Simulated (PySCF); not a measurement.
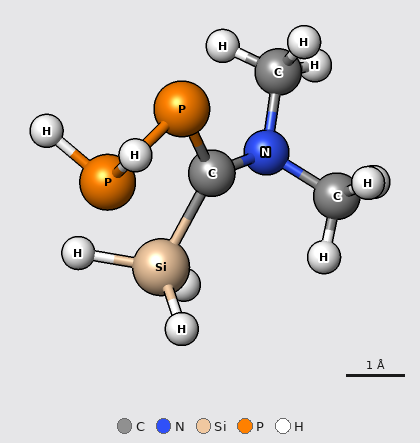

*The input geometry (ball-and-stick view, seen at a tilt).*

Bond lengths as drawn: C–H 1.09 to 1.10 Å, C–N 1.38 to 1.45 Å, C–P 1.71 Å, C–Si 1.91 Å, H–P 1.39 Å, H–Si 1.46 to 1.47 Å and P–P 2.15 Å.

**C$_{3}$H$_{11}$NP$_{2}$Si: NMR shielding calculation**

C$_{3}$H$_{11}$NP$_{2}$Si, computed with GIAO PBE0/pcSseg-1 NMR shielding, non-relativistic, gas phase (PySCF 2.14.0).

The geometry comes from this level: GFN2-xTB, NEB image 6 of 0 to 8. It belongs to a series of runs on one base structure; here: NEB image 6 of 0 to 8. Figures and captions count atoms from 1; the log counts them from 0 in places.

### Output
```
coarse grid: 16016 points
cycle   1  E = -1147.1220104690  dE =  6.145e-01  |g| = 2.547e-01  |ddm| = 3.865e+00
cycle   2  E = -1147.1257590714  dE = -3.749e-03  |g| = 2.262e-01  |ddm| = 5.776e-01
cycle   3  E = -1147.1375111015  dE = -1.175e-02  |g| = 9.381e-02  |ddm| = 3.399e-01
cycle   4  E = -1147.1395447529  dE = -2.034e-03  |g| = 4.637e-02  |ddm| = 1.544e-01
cycle   5  E = -1147.1401186976  dE = -5.739e-04  |g| = 6.525e-03  |ddm| = 5.592e-02
cycle   6  E = -1147.1401273395  dE = -8.642e-06  |g| = 3.080e-03  |ddm| = 1.222e-02
final grid: 139488 points
cycle   7  E = -1147.1806578360  dE = -2.737e-05  |g| = 8.699e-03  |ddm| = 2.977e-02
cycle   8  E = -1147.1806125608  dE =  4.528e-05  |g| = 1.499e-02  |ddm| = 2.455e-02
cycle   9  E = -1147.1806756984  dE = -6.314e-05  |g| = 3.190e-03  |ddm| = 1.903e-02
cycle  10  E = -1147.1806784309  dE = -2.733e-06  |g| = 3.728e-04  |ddm| = 3.892e-03
cycle  11  E = -1147.1806784574  dE = -2.649e-08  |g| = 1.472e-04  |ddm| = 5.156e-04
cycle  12  E = -1147.1806784623  dE = -4.852e-09  |g| = 5.190e-05  |ddm| = 1.870e-04
cycle  13  E = -1147.1806784629  dE = -6.644e-10  |g| = 1.192e-05  |ddm| = 7.031e-05
```

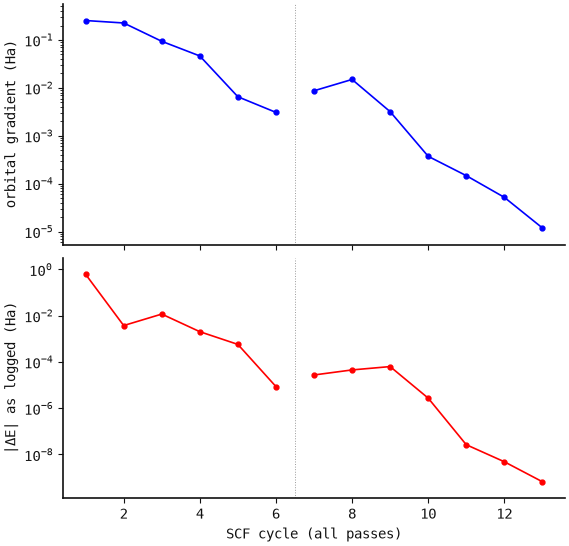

*Convergence of the self-consistent field: orbital gradient and size of the energy change against the SCF cycle. The dotted line marks the change from a coarse to the final integration grid.*

The first 6 cycles use a coarse grid, the final grid takes over at cycle 7, and the field converges after 13 cycles in all.

```
converged SCF energy = -1147.1806784629

GIAO shielding tensors (ppm)
atom      isotropic    diamagn.    paramagn.     s11        s22        s33       span
  0 C      139.543     247.728    -108.185    111.557    125.685    181.387     69.829
  1 N      137.910     326.811    -188.901     51.866    161.888    199.976    148.110
  2 C      139.182     247.831    -108.649    115.426    122.969    179.153     63.726
  3 C      -62.171     263.460    -325.631   -275.415    -30.847    119.750    395.165
  4 Si     423.007     880.195    -457.187    381.061    439.197    448.763     67.702
  5 P       57.242     969.832    -912.589   -458.101    172.398    457.430    915.531
  6 P      526.419     967.614    -441.195    394.660    567.767    616.831    222.172
  7 H       28.939      30.118      -1.179     24.934     26.798     35.086     10.152
  8 H       29.702      30.462      -0.760     26.503     27.469     35.135      8.631
  9 H       28.671      30.867      -2.196     24.779     28.149     33.084      8.305
 10 H       28.794      30.754      -1.960     24.848     26.886     34.647      9.799
 11 H       28.489      30.486      -1.996     24.435     27.618     33.415      8.979
 12 H       28.765      29.835      -1.070     24.709     27.313     34.272      9.563
 13 H       26.673      28.984      -2.310     23.283     25.505     31.232      7.948
 14 H       27.684      29.900      -2.216     23.931     27.457     31.664      7.733
 15 H       26.756      29.203      -2.447     22.445     27.384     30.441      7.995
 16 H       28.826      30.221      -1.395     23.861     26.258     36.358     12.497
 17 H       28.551      30.231      -1.680     23.572     26.186     35.897     12.325
```

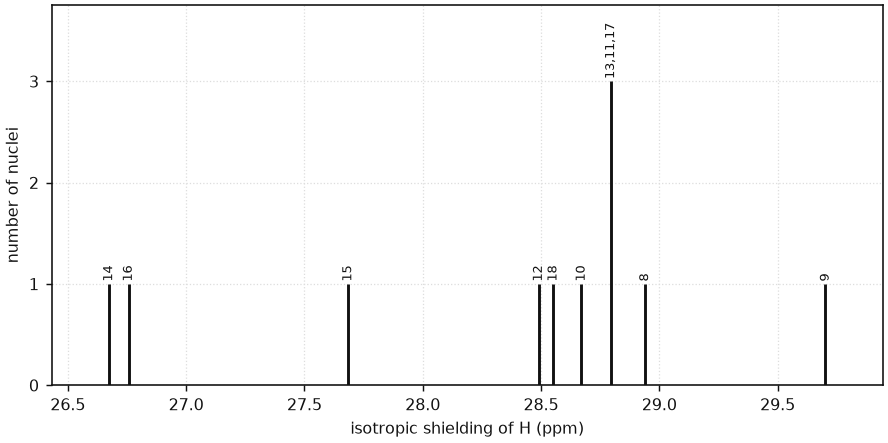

*Isotropic shieldings of the hydrogen nuclei in this fixed geometry, labelled by atom number; shielding grows to the right, so chemical shift grows to the left.*

The least shielded is H14 (26.7 ppm), the most shielded H9 (29.7 ppm).

The run was set up as follows.

### Input file
```
{"job": {"kind": "nmr", "xc": "PBE0", "basis": "pcSseg-1", "pop": false}, "charge": 0, "multiplicity": 1}
C     -1.492000     0.890700    -1.206300
N     -1.126600     0.126000    -0.033300
C     -1.829600     0.524300     1.160000
C      0.227300    -0.141800     0.073900
Si     0.835500    -1.501900    -1.117100
P      1.124700     0.464500     1.392700
P      3.090400    -0.189000     0.805600
H     -2.577000     0.941100    -1.289200
H     -1.099400     1.915700    -1.139300
H     -1.079800     0.423800    -2.098800
H     -1.620300    -0.208400     1.939300
H     -1.529400     1.514600     1.523700
H     -2.900100     0.525500     0.952600
H      1.692300    -0.981700    -2.181500
H     -0.391000    -2.099800    -1.653100
H      1.543600    -2.512800    -0.325600
H      3.683000     1.029700     1.136300
H      3.439800    -0.714200     2.048400
```

The first line tells a small driver script what to run in PySCF; the rest is the geometry in Å.

Launch command:
```bash
OMP_NUM_THREADS=1 python <driver script> task.json out
```

### Summary

- outcome: converged
- total energy: −1147.180678 hartree
- HOMO: −6.07 eV
- LUMO: −1.61 eV
- dipole moment: 1.88 D
- isotropic shielding, C: −62.2 to 139.5 ppm
- isotropic shielding, N: 137.9 ppm
- isotropic shielding, Si: 423.0 ppm
- isotropic shielding, P: 57.2 to 526.4 ppm
- isotropic shielding, H: 26.7 to 29.7 ppm
- hardware: 1 CPU thread, shared host
- wall time: 84 s
- peak memory: 0.96 GiB

Hardware used: one thread of Intel Xeon at 2.5 GHz. The machine was shared with other jobs.
